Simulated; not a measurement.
This input was run:

```
crystal:
  lattice:
    - [4.6910845163, 0.0, 0.0]
    - [-2.3455422581, 4.0625983624, 0.0]
    - [0.0, 0.0, 5.0787632718]
  atoms:
    - { symbol: Al, position: [0.0, 0.0, 0.9609006384] }
    - { symbol: Ga, position: [0.0, 0.0, 0.4602595637] }
    - { symbol: As, position: [0.3333333333, 0.6666666667, 0.1615300039] }
    - { symbol: As, position: [0.6666666667, 0.3333333333, 0.1615300039] }
basis:
  ecutwfc: 420
kpoints:
  mp_grid: { grid: [12, 12, 10] }
  band_path:
    path:
      - [[0.0, 0.0, 0.0], [0.5, 0.0, 0.0], [0.33333333, 0.33333333, 0.0], [0.0, 0.0, 0.0], [0.0, 0.0, 0.5], [0.5, 0.0, 0.5], [0.33333333, 0.33333333, 0.5], [0.0, 0.0, 0.5]]
      - [[0.5, 0.0, 0.5], [0.5, 0.0, 0.0]]
      - [[0.33333333, 0.33333333, 0.5], [0.33333333, 0.33333333, 0.0]]
    npoints: 14
hamiltonian:
  xc: pbe
scf:
  occupations: { method: gaussian, width: 0.1 }
  n_extra_bands: 10
output:
  forces: true
  stress: true
  eigenvalues: true
  populations: true
  dos: { projected: true, de: 0.02, nscf_kmesh: { grid: [15, 15, 12] } }
  bader: true
  write_density: true
  write_potential: true
  elf: true
  volumetric_format: npy
```

Run as:
```bash
dft run input.yaml --threads 1 --pin off --max-ram 2560MiB --backend cpu --events-out ev --progress --plain --runs-dir out
```

What does the calculation give for the electronic structure? The path is Γ–M–K–Γ–A–L–H–A|L–M|H–K.

A metal: 2 bands cross the Fermi level along this path. Bands cross the Fermi level on Γ–M, M–K, K–Γ, A–L, L–H and H–A, and not on Γ–A, L–M and H–K. At Γ the nearest levels lie 1.34 eV below and 1.54 eV above the Fermi level.

The structure is an invented one, so it need not be a known or stable phase.

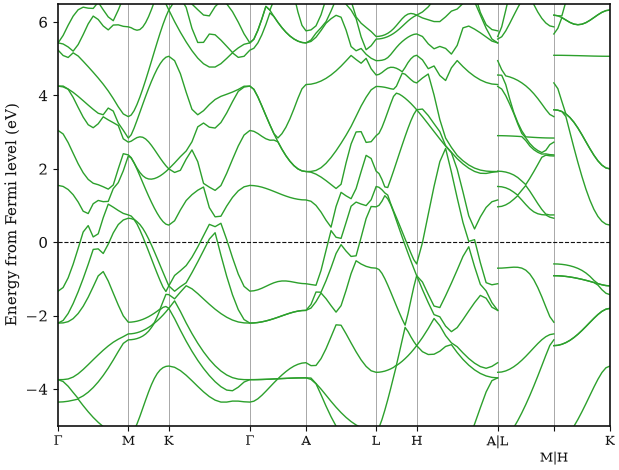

Band structure. Energies are counted from the Fermi level.

The PBE single point behind this (4 atoms in its input) needed 58 s of wall time on one thread of Intel Xeon Platinum 8559C (Emerald Rapids), with a peak memory of 0.72 GiB. The host was shared, so the time is rough. The program was a development build.
